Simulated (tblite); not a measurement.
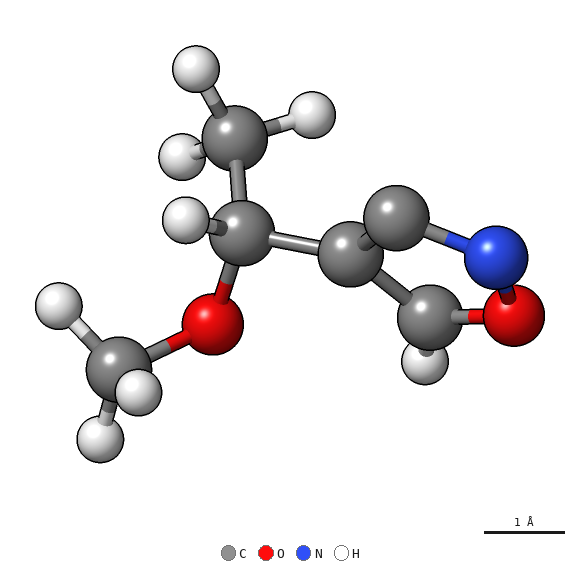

Starting structure of C6H8NO2 (multiplicity 2). Style: ball-and-stick. Shown at a tilt.

Method: GFN2-xTB geometry optimisation, gas phase in tblite.

```xyz
17

C     1.9348    0.7343   -1.0396
O     0.8485   -0.1577   -0.9124
C     0.3278   -0.0891    0.4026
C     0.5265   -1.4033    1.0518
C    -1.0945    0.3215    0.2717
C    -1.8672    1.0481    1.1478
N    -3.0973    1.1957    0.6205
O    -3.1220    0.6058   -0.5193
C    -1.9541    0.0552   -0.8006
H     2.2968    0.6283   -2.0733
H     1.5287    1.7547   -0.8331
H     2.6601    0.4200   -0.2789
H     0.8737    0.6728    1.0134
H     1.3312   -1.9853    0.5050
H    -0.3679   -2.0317    1.0172
H     0.8845   -1.2595    2.1270
H    -1.7166   -0.4978   -1.7094
```

Question: What does the optimiser find from here?

Answer: After 131 geometry steps the energy has fallen by 68.4 kJ/mol. The largest moves after the best rigid fit, 1.04 Å, are those of H11 and H12. By element the largest moves are H 1.04 Å, O 0.48 Å, C 0.36 Å, N 0.28 Å. Near-neighbour distances that change, for instance: N7–O8 1.284 → 1.369 Å, C6–N7 1.346 → 1.279 Å, C4–H16 1.142 → 1.086 Å, C3–C4 1.479 → 1.530 Å. Bond angles that change, for instance: O8–C9–H17 125.6° → 117.5°, O2–C1–H12 105.4° → 111.1°, O2–C1–H11 106.3° → 112.0°. Among other motions, torsion angles change about O2–C3 by about 45°, C3–C4 by about 40°.

The structure at the end:

```xyz
17

C     1.6568    0.8177   -1.2511
O     1.2073   -0.3895   -0.6905
C     0.5108   -0.2414    0.5305
C     0.4355   -1.6198    1.1891
C    -0.8699    0.3011    0.3239
C    -1.7204    0.9633    1.2379
N    -2.8638    1.2698    0.7549
O    -2.8614    0.8304   -0.5417
C    -1.6731    0.2533   -0.7850
H     2.2222    0.5476   -2.1407
H     0.8250    1.4738   -1.5336
H     2.3091    1.3592   -0.5543
H     1.0624    0.4500    1.1916
H     1.4400   -1.9998    1.3496
H    -0.0957   -2.3059    0.5351
H    -0.0837   -1.5510    2.1408
H    -1.5081   -0.1469   -1.7659
```

After the run, drawn alike:

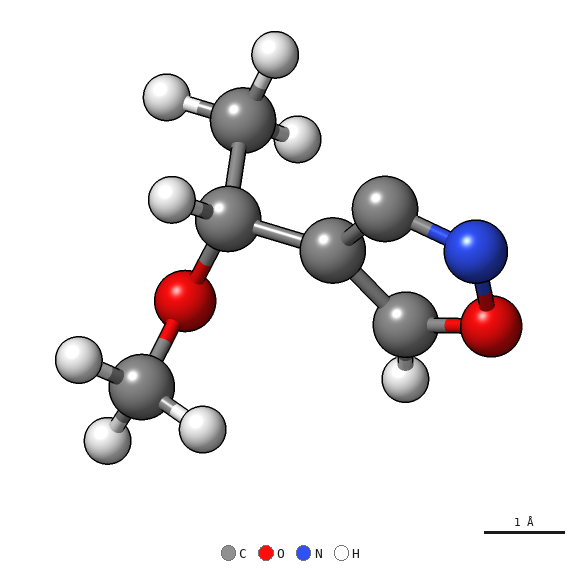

Cost: the GFN2-xTB geometry optimisation behind this (17 atoms in its input) needed 0.86 s (wall time) on one thread of Arm Neoverse V1, with a peak memory of 0.18 GiB. The host was shared with other jobs.
